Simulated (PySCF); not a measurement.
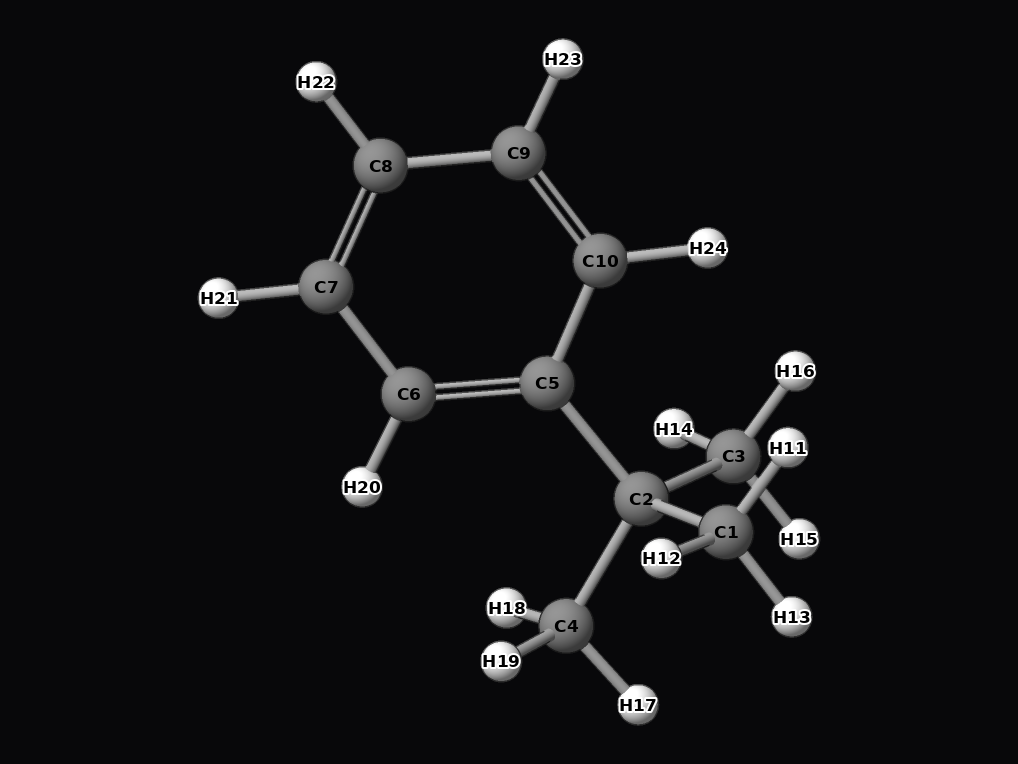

The questions are on isotropic NMR shieldings of the H atoms. Computed geometry: GFN2-xTB optimisation. No frequency run is at hand to confirm it as a minimum. Level of theory: GIAO PBE0/pcSseg-1 NMR shielding, non-relativistic, gas phase (PySCF 2.14.0).

**Which H atom is the most shielded (lowest chemical shift)?**

H17 (30.60 ppm).

**Which H atom is the least shielded (highest chemical shift)?**

H24 (23.94 ppm).

**How wide is the range of H shifts?**

6.66 ppm.

List the isotropic NMR shieldings of the H atoms.

```tsv
atom	σ (ppm)
H11	30.11
H12	30.56
H13	30.56
H14	30.58
H15	30.56
H16	30.11
H17	30.60
H18	30.14
H19	30.14
H20	24.18
H21	24.11
H22	24.22
H23	24.07
H24	23.94
```

Time and hardware: the PBE0/pcSseg-1 NMR shielding run behind this (24 atoms in its input) needed 52 s of wall time on one thread (processor not recorded).
